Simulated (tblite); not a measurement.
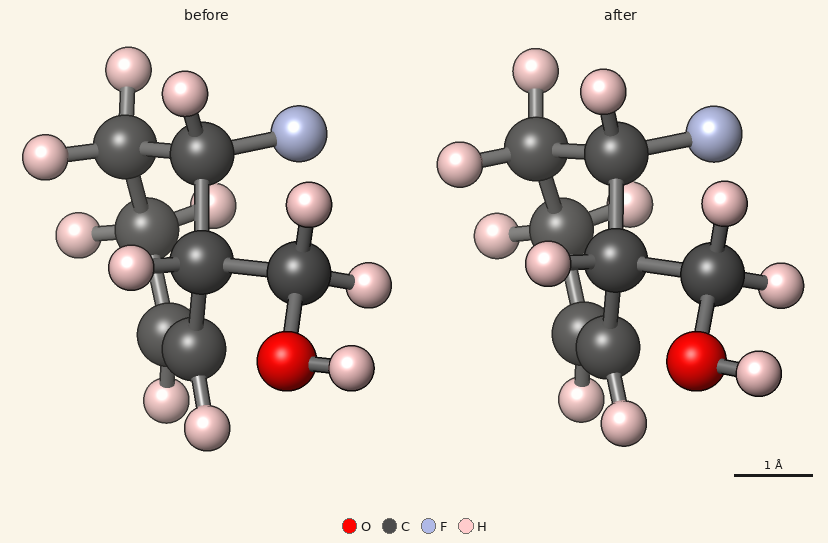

The structure of C$_{7}$H$_{11}$FO before (left) and after (right) a relaxation, at one scale.

Style: ball-and-stick. Shown from a free direction.

These are results of GFN2-xTB geometry optimisation, gas phase in tblite, not measurements. 

Describe what moved and what it gained.

Answer. The largest moves after the best rigid fit, 0.11 Å, are those of H atoms. Largest moves by element: H 0.11 Å, O 0.07 Å, F 0.06 Å, C 0.05 Å. Near-neighbour distances that change, for instance: C–O 1.445 → 1.410 Å, C–F 1.367 → 1.387 Å, C–H 1.098 → 1.079 Å, C–C 1.339 → 1.321 Å. Among the angles between lasting bonds that change: O–C–H 106.9° → 110.5°, C–C–H 110.0° → 106.8°, O–C–H 108.2° → 111.0°. After 36 geometry steps the energy has fallen by 9.59 kJ/mol.

Timing: the GFN2-xTB geometry optimisation behind this (20 atoms in its input) took 0.25 s (wall time) on one thread of Arm Neoverse V1, with a peak memory of 0.18 GiB. The host was shared with other jobs.
